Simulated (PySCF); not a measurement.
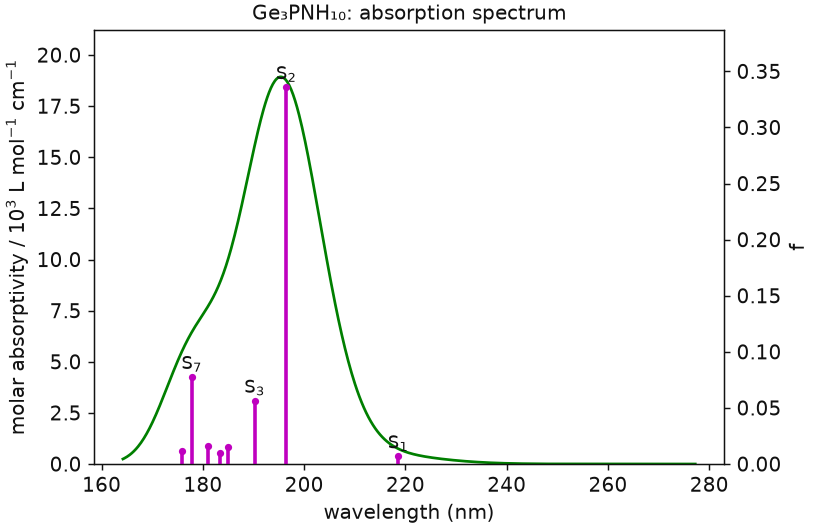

Computed absorption of Ge₃PNH₁₀, SMILES [PH2][GeH2][GeH2][NH][GeH3], singlet. Vertical TDDFT excitations, ωB97X-D/def2-SVPD in PySCF, at a GFN2-xTB geometry (no frequency check), gas phase. Only the first 8 singlet excitations are included; each is broadened by a Gaussian of 1/e half-width 0.33 eV. Sticks give oscillator strengths (right axis).

Which of the computed transitions is the brightest, and what character does the calculation give it?

S2 at 6.31 eV (196 nm), f = 0.336, mixed, the largest part being HOMO → LUMO+1 (31 %).

Where is the maximum of the broadened curve, and how high is it?

At about 6.3 eV (195 nm), with ε near 19000 L mol⁻¹ cm⁻¹.

List the transitions behind the spectrum.

| state | E (eV) | λ (nm) | f | main character |
| --- | --- | --- | --- | --- |
| S1 | 5.67 | 219 | 0.007 | HOMO → LUMO (56 %) |
| S2 | 6.31 | 196 | 0.336 | HOMO → LUMO+1 (31 %) |
| S3 | 6.52 | 190 | 0.057 | HOMO−1 → LUMO (58 %) |
| S4 | 6.71 | 185 | 0.015 | HOMO → LUMO+2 (47 %) |
| S5 | 6.76 | 183 | 0.010 | HOMO → LUMO+3 (27 %) |
| S6 | 6.85 | 181 | 0.016 | HOMO−1 → LUMO+1 (68 %) |
| S7 | 6.97 | 178 | 0.078 | HOMO → LUMO+3 (43 %) |
| S8 | 7.05 | 176 | 0.011 | HOMO−1 → LUMO+2 (50 %) |

Known limits of this run: the tight-binding geometry is rougher than a DFT one and adds to the error; one conformer of a flexible molecule; core orbitals are frozen in the response.

Time and hardware: the TDDFT wB97X-D/def2-SVPD run behind this (15 atoms in its input) took 2.3 min of wall time on one thread of Arm Neoverse N1, with a peak memory of 1.1 GiB. The host was shared, so the time is rough.
